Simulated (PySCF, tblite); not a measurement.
# C₆H₈AsN: geometry, infrared bands and NMR shifts

Wanted: the infrared bands and NMR shifts of C₆H₈AsN (`C#CC(N)(C#C)C[AsH2]`), by calculation.

Computed with tblite 0.8.0 and PySCF 2.14.0, with density-fitted response routines of our own, on a single molecule in the gas phase. Atoms count from 0, in the outputs and in this text.

### 1 The starting structure

16 atoms, charge 0, multiplicity 1; geometry from: force field or distance geometry start.

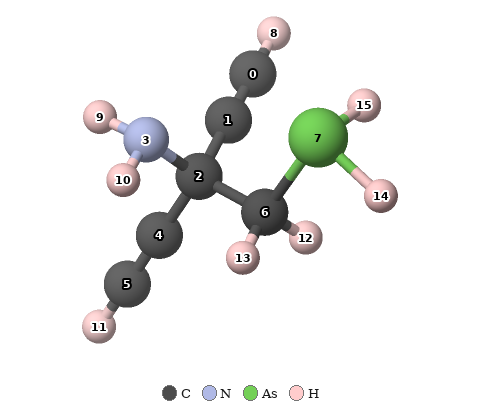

As it starts; carbon dark grey, nitrogen light blue, arsenic green, hydrogen pink, atoms numbered.

### 2 Geometry optimisation with GFN2-xTB

The job: settings as JSON, then the geometry in Å.

```
{"job": {"kind": "relax", "xc": "GFN2-xTB", "basis": "xTB"}, "charge": 0, "multiplicity": 1}
C     -0.838900     2.460800     0.127100
C     -0.648400     1.279600     0.140000
C     -0.384800    -0.180000     0.181200
N     -0.655500    -0.681700     1.518900
C     -1.305500    -0.819700    -0.782500
C     -2.053200    -1.344600    -1.582900
C      1.064500    -0.464200    -0.232200
As     2.377500     0.280700     1.066900
H     -1.020900     3.503200     0.110000
H     -1.661400    -0.521800     1.784600
H     -0.511600    -1.727700     1.537800
H     -2.704500    -1.808600    -2.272000
H      1.274100    -0.042400    -1.224300
H      1.233900    -1.566300    -0.282600
H      3.575500    -0.076200     0.138800
H      2.251600     1.717900     0.478000
```

On the command line:

```bash
> OMP_NUM_THREADS=1 python probes_run.py task.json out
```

The driver reads the jobs from task.json and runs them one after another.

Log:

```text
step      E/eV     max force
  0    -599.68484    1.698
  1    -599.70291    4.474
  2    -599.78244    1.328
  3    -599.80764    0.702
  4    -599.81640    1.259
  5    -599.83433    0.688
  6    -599.84379    0.381
  7    -599.85279    0.237
  8    -599.85667    0.241
  9    -599.85911    0.116
 10    -599.86113    0.127
 11    -599.86368    0.176
 12    -599.86636    0.174
 13    -599.86914    0.127
 14    -599.87226    0.152
 15    -599.87592    0.188
 16    -599.87925    0.193
 17    -599.88157    0.113
 18    -599.88314    0.119
 19    -599.88426    0.113
 20    -599.88521    0.111
 21    -599.88600    0.081
 22    -599.88672    0.095
 23    -599.88749    0.107
 24    -599.88828    0.097
 25    -599.88891    0.068
 26    -599.88943    0.063
 27    -599.88995    0.070
 28    -599.89055    0.089
 29    -599.89119    0.092
 30    -599.89182    0.089
 31    -599.89248    0.081
 32    -599.89324    0.098
 33    -599.89403    0.090
 34    -599.89465    0.060
 35    -599.89510    0.068
 36    -599.89555    0.079
 37    -599.89617    0.084
 38    -599.89702    0.099
 39    -599.89818    0.106
 40    -599.89963    0.124
 41    -599.90117    0.104
 42    -599.90240    0.083
 43    -599.90323    0.066
 44    -599.90388    0.079
 45    -599.90463    0.082
 46    -599.90575    0.113
 47    -599.90721    0.120
 48    -599.90861    0.092
 49    -599.90961    0.073
 50    -599.91027    0.081
 51    -599.91090    0.080
 52    -599.91157    0.063
 53    -599.91192    0.116
 54    -599.91243    0.069
 55    -599.91292    0.059
 56    -599.91390    0.043
 57    -599.91456    0.037
 58    -599.91520    0.043
 59    -599.91565    0.053
 60    -599.91609    0.054
 61    -599.91667    0.053
 62    -599.91719    0.048
 63    -599.91744    0.032
 64    -599.91756    0.035
 65    -599.91769    0.028
 66    -599.91792    0.035
 67    -599.91815    0.040
 68    -599.91835    0.036
 69    -599.91849    0.029
 70    -599.91865    0.031
 71    -599.91887    0.040
 72    -599.91914    0.044
 73    -599.91939    0.035
 74    -599.91955    0.026
 75    -599.91967    0.033
 76    -599.91982    0.043
 77    -599.92004    0.052
 78    -599.92028    0.044
 79    -599.92044    0.029
 80    -599.92051    0.019
 81    -599.92055    0.019
 82    -599.92060    0.020
 83    -599.92068    0.027
 84    -599.92076    0.026
 85    -599.92081    0.018
 86    -599.92085    0.014
 87    -599.92087    0.015
 88    -599.92090    0.016
 89    -599.92094    0.020
 90    -599.92099    0.023
 91    -599.92108    0.021
 92    -599.92118    0.022
 93    -599.92126    0.017
 94    -599.92130    0.015
 95    -599.92134    0.014
 96    -599.92138    0.017
 97    -599.92141    0.013
 98    -599.92143    0.009
```

Along the way: (not every step is listed)

```csv
step,energy from step 0 (eV),largest force (eV/Å)
0,0.0000,1.6984
1,-0.0181,4.4742
2,-0.0976,1.3281
3,-0.1228,0.7017
4,-0.1316,1.2593
5,-0.1495,0.6885
6,-0.1590,0.3808
7,-0.1680,0.2372
8,-0.1718,0.2409
16,-0.1944,0.1934
24,-0.2034,0.0974
32,-0.2084,0.0985
40,-0.2148,0.1243
48,-0.2238,0.0924
56,-0.2291,0.0432
64,-0.2327,0.0349
72,-0.2343,0.0440
80,-0.2357,0.0194
88,-0.2361,0.0164
93,-0.2364,0.0172
94,-0.2365,0.0149
95,-0.2365,0.0136
96,-0.2365,0.0174
97,-0.2366,0.0128
98,-0.2366,0.0094
```

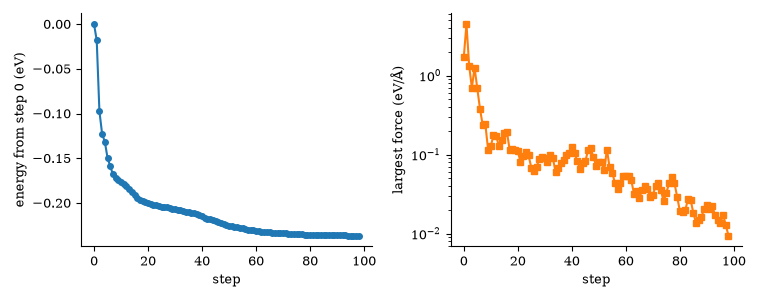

Energy and force, step by step.

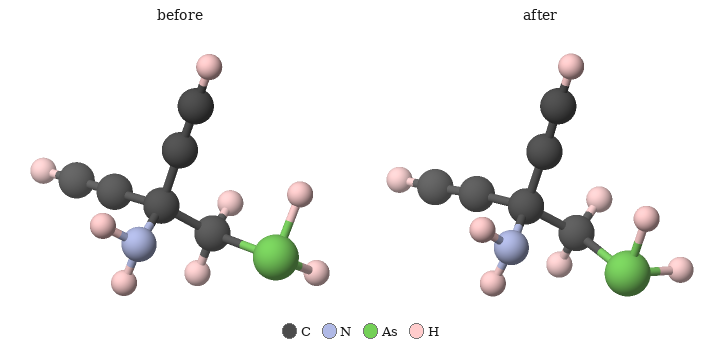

The geometry before (left) and after (right).

Distances of close pairs at the start and the end, largest changes first:

```csv
bond,before (Å),after (Å),change (Å)
As7–H15,1.558,1.496,-0.062
As7–H14,1.557,1.513,-0.044
N3–H10,1.056,1.017,-0.039
N3–H9,1.053,1.016,-0.037
C1–C2,1.484,1.459,-0.024
C6–H13,1.116,1.095,-0.021
C4–C5,1.215,1.197,-0.017
C2–C4,1.478,1.464,-0.014
```

The end geometry stands in the next job.

### 3 Harmonic vibrations with GFN2-xTB

The job: settings as JSON, then the geometry in Å.

```
{"job": {"kind": "ir", "xc": "GFN2-xTB", "basis": "xTB"}, "charge": 0, "multiplicity": 1}
C     -0.854061     2.452516    -0.039816
C     -0.614468     1.281936     0.024548
C     -0.357829    -0.153863     0.074010
N     -0.455992    -0.606171     1.467276
C     -1.330659    -0.814395    -0.798705
C     -2.126184    -1.415382    -1.461412
C      1.075155    -0.444859    -0.396359
As     2.282192    -0.099400     1.145121
H     -1.046403     3.482833    -0.090734
H     -1.335978    -0.313233     1.881093
H     -0.416783    -1.622040     1.493689
H     -2.819175    -1.920617    -2.066056
H      1.320805     0.162753    -1.268955
H      1.154281    -1.498539    -0.685394
H      3.492318     0.143313     0.269684
H      2.025184     1.374095     1.158694
```

Log:

```text
mode    cm-1     km/mol
  1      67.1      0.53
  2      99.2      0.09
  3     109.2      0.90
  4     142.9      0.93
  5     167.1      9.12
  6     194.4      2.17
  7     216.4      0.65
  8     297.5     39.72
  9     340.0     13.94
 10     390.1      5.66
 11     438.9      4.88
 12     478.7      2.33
 13     506.5      0.21
 14     601.8     35.93
 15     649.2     15.85
 16     658.0     17.22
 17     663.2      3.05
 18     667.7     34.31
 19     686.8     42.29
 20     705.4     13.49
 21     790.1     13.14
 22     851.1     49.57
 23     950.7    154.93
 24     995.5      1.59
 25    1011.6    137.46
 26    1049.2     25.69
 27    1075.8     70.54
 28    1149.6     17.48
 29    1203.7      9.09
 30    1266.5      8.67
 31    1448.6      1.51
 32    1532.1     39.80
 33    1862.6    839.29
 34    1971.2    607.35
 35    2270.8      4.60
 36    2283.7      1.14
 37    2920.3     57.32
 38    2965.8     25.00
 39    3365.9      5.55
 40    3389.4      1.57
 41    3391.8      3.15
 42    3399.4      2.08
```

The strongest bands and the atoms that carry them (share of the mass-weighted mode):

```csv
cm⁻¹,km/mol,atoms
687,42.3,"C6 25 %, H11 24 %, H8 18 %"
851,49.6,"H15 28 %, C6 24 %, H12 17 %, H13 14 %"
951,154.9,"H10 32 %, H9 22 %, N3 19 %, C2 10 %"
1012,137.5,"H14 49 %, H15 49 %"
1076,70.5,"C2 50 %, H13 23 %"
1863,839.3,H14 98 %
1971,607.4,H15 98 %
2920,57.3,H13 91 %
```

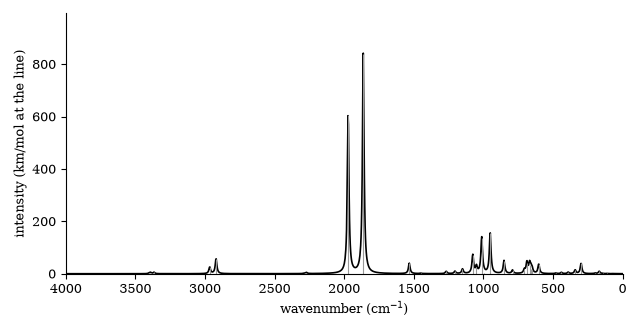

The infrared spectrum from these modes, unscaled. Lines are broadened to a width of 14 cm⁻¹ (Lorentzian).

### 4 Nuclear shieldings: PBE0/pcSseg-1

Settings changed since step 3:

```diff
@@ -1,2 +1,2 @@
-{"job": {"kind": "ir", "xc": "GFN2-xTB", "basis": "xTB"}, "charge": 0, "multiplicity": 1}
+{"job": {"kind": "nmr", "xc": "PBE0", "basis": "pcSseg-1"}, "charge": 0, "multiplicity": 1}
 C     -0.854061     2.452516    -0.039816
```

Method: GIAO PBE0/pcSseg-1 NMR shielding, non-relativistic, gas phase.

Log:

```text
coarse grid: 63312 points
cycle   1  E = -2522.9391064983  dE =  2.674e-01  |g| = 8.375e-01  |ddm| = 4.057e+00
cycle   2  E = -2522.9430620762  dE = -3.956e-03  |g| = 6.930e-01  |ddm| = 1.191e+00
cycle   3  E = -2523.0084544494  dE = -6.539e-02  |g| = 1.832e-01  |ddm| = 6.097e-01
cycle   4  E = -2523.0130807768  dE = -4.626e-03  |g| = 1.124e-01  |ddm| = 2.099e-01
cycle   5  E = -2523.0160250095  dE = -2.944e-03  |g| = 2.171e-02  |ddm| = 9.760e-02
cycle   6  E = -2523.0161345787  dE = -1.096e-04  |g| = 4.742e-03  |ddm| = 2.208e-02
cycle   7  E = -2523.0161394107  dE = -4.832e-06  |g| = 1.599e-03  |ddm| = 7.077e-03
final grid: 134296 points
cycle   8  E = -2523.0161471842  dE =  1.246e-06  |g| = 2.813e-03  |ddm| = 5.316e-03
cycle   9  E = -2523.0161418756  dE =  5.309e-06  |g| = 5.457e-03  |ddm| = 6.818e-03
cycle  10  E = -2523.0161490713  dE = -7.196e-06  |g| = 3.812e-04  |ddm| = 4.154e-03
cycle  11  E = -2523.0161491035  dE = -3.226e-08  |g| = 6.550e-05  |ddm| = 4.478e-04
cycle  12  E = -2523.0161491044  dE = -8.476e-10  |g| = 2.666e-05  |ddm| = 7.717e-05
converged SCF energy = -2523.0161491044

GIAO shielding tensors (ppm)
atom      isotropic    diamagn.    paramagn.     s11        s22        s33       span
  0 C      108.898     257.373    -148.475     40.979     43.406    242.311    201.332
  1 C       97.707     262.010    -164.302     -7.664      1.487    299.299    306.963
  2 C      143.997     227.299     -83.301    134.830    146.471    150.690     15.860
  3 N      181.973     312.642    -130.669    161.372    168.115    216.432     55.060
  4 C       94.197     259.917    -165.720    -11.260    -10.111    303.961    315.221
  5 C      109.780     257.510    -147.730     49.250     50.543    229.548    180.298
  6 C      150.449     244.775     -94.326    118.509    147.544    185.295     66.786
  7 As    1772.033    2870.986   -1098.953   1646.280   1734.419   1935.400    289.120
  8 H       29.904      33.846      -3.942     24.531     25.039     40.143     15.612
  9 H       29.900      29.743       0.157     24.312     27.447     37.940     13.628
 10 H       30.659      29.927       0.732     25.747     27.780     38.449     12.702
 11 H       29.694      33.821      -4.128     24.907     24.948     39.226     14.319
 12 H       28.751      28.445       0.306     23.387     28.439     34.425     11.038
 13 H       29.635      28.876       0.759     24.345     29.491     35.070     10.726
 14 H       28.909      27.501       1.408     21.601     23.730     41.396     19.795
 15 H       28.369      27.462       0.907     19.995     26.254     38.859     18.863
```

Wall time 83 s (1 thread of Arm Neoverse N1, shared host); peak memory 0.87 GiB.

Shifts follow as δ = σ(reference) − σ, with reference shieldings (ppm) from runs at the same level and on the same kind of geometry: 1H TMS 31.72, 13C TMS 186.9, 15N NH3 267.7, 75As AsH3 1989. The references are single molecules in the gas phase, so shifts against H2O, NH3, PH3, H3PO4 or CFCl3 are not on the usual liquid scales and can be off by tens of ppm. Shifts against hydride references such as AlH4− lie on their own scale. Atoms listed in one row are averaged.

```csv
atoms,environment,σ (ppm),δ (ppm)
"C1, C4",alkyne carbon,96.0,91.0
"C0, C5",terminal alkyne carbon,109.3,77.6
C2,propargylic fully substituted sp3 carbon bonded to N,144.0,42.9
C6,sp3 CH2 bonded to As,150.4,36.5
"H14, H15",hydrogen on an arsenic bonded to C,28.64,3.08
"H12, H13",hydrogen on an sp3 CH2 bonded to As,29.19,2.52
"H8, H11",hydrogen on a terminal alkyne carbon,29.80,1.92
"H9, H10",hydrogen on an amine nitrogen,30.28,1.44
N3,amine nitrogen,182.0,85.8
As7,"arsenic bonded to C, 2 H",1772,217
```

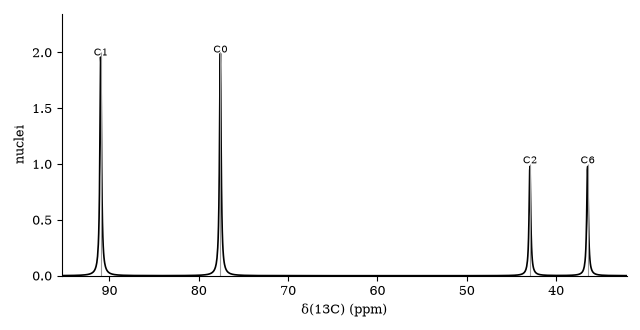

13C lines at the computed shifts, without couplings. Lines are broadened to a width of 0.22 ppm (Lorentzian).

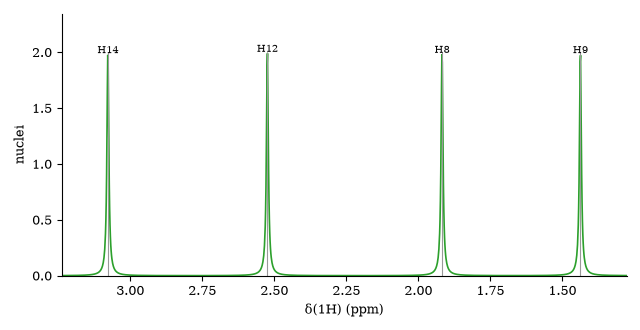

1H lines at the computed shifts, without couplings. Lines are broadened to a width of 0.01 ppm (Lorentzian).

The run also stored atomic charges by several schemes (e):

```csv
atoms,Mulliken,IAO,Hirshfeld,ESP fit
"C0, C5",-0.39,-0.23,-0.10,-0.40
"C1, C4",0.51,-0.03,-0.04,-0.11
C2,-0.52,0.12,0.08,0.65
N3,-0.34,-0.54,-0.20,-0.91
C6,-0.24,-0.43,-0.12,-0.28
As7,0.04,0.23,0.11,-0.16
```

Mulliken charges:

C0 -0.38; C1 0.52; C2 -0.52; N3 -0.34; C4 0.49; C5 -0.41; C6 -0.24; As7 0.04; H8 0.04; H9 0.19; H10 0.18; H11 0.04; H12 0.16; H13 0.15; H14 0.01; H15 0.05

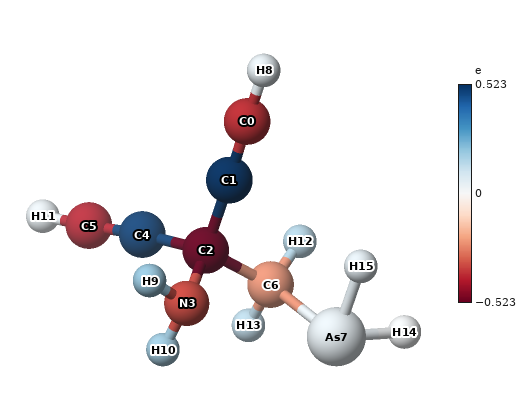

Mulliken charges, as colours on the atoms.

Mayer bond orders: C0–C1 2.51, C1–C2 0.85, C2–N3 1.10, C2–C4 0.89, C4–C5 2.48, C2–C6 1.02, C6–As7 0.98.

The fields below are evaluated on a grid from the run's orbitals.

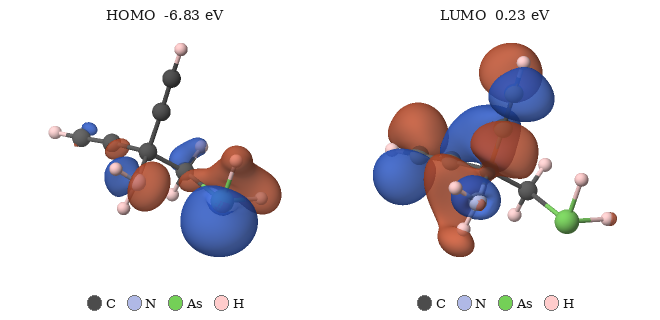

PBE0/pcSseg-1 orbitals near the gap, drawn at the value that encloses 70 % of each; the two colours are the two signs.

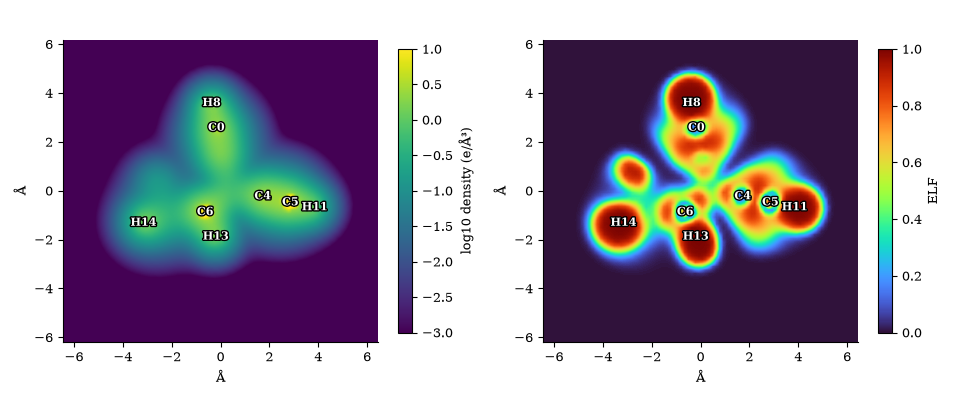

Density (left) and ELF (right) in a plane through or near 8 of the atoms.

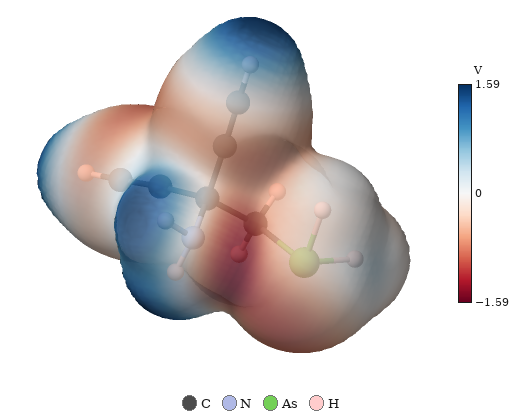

The potential that a unit positive charge feels on the 0.002 e/bohr³ surface, from -1.14 V near N3 to 1.59 V near H11.

### 5 Outcome

| quantity | value |
| --- | --- |
| strongest single infrared mode (GFN2-xTB) | 1863 cm⁻¹, 839 km/mol |
| zero-point energy (GFN2-xTB) | 70.4 kcal/mol |
| 13C shifts against TMS (PBE0/pcSseg-1, means over atoms taken as alike) | 91.0, 77.6, 42.9, 36.5 ppm |
| 1H shifts against TMS (PBE0/pcSseg-1, means over atoms taken as alike) | 3.08, 2.52, 1.92, 1.44 ppm |
| 15N shifts against NH3 (PBE0/pcSseg-1) | 85.8 ppm |
| 75As shifts against AsH3 (PBE0/pcSseg-1) | 217 ppm |
| surface potential, least and greatest | -1.14 V and 1.59 V |

What this shows: Relaxing lowered the energy by 0.237 eV in 98 steps; the close pair that moved most is As7–H15, from 1.558 to 1.496 Å. All 42 modes are real, so the xTB geometry is a minimum. The strongest single mode, at 1863 cm⁻¹, moves mainly H14. GFN2-xTB is a fitted tight-binding method: band positions and strengths are rough. Its intensities can rank the bands wrongly. At PBE0/pcSseg-1: The largest span, 311 ppm, is at C1, C4, where the paramagnetic term is -165 ppm. Spin-orbit coupling is left out, which matters for shieldings and couplings at and beside the heavy atoms.
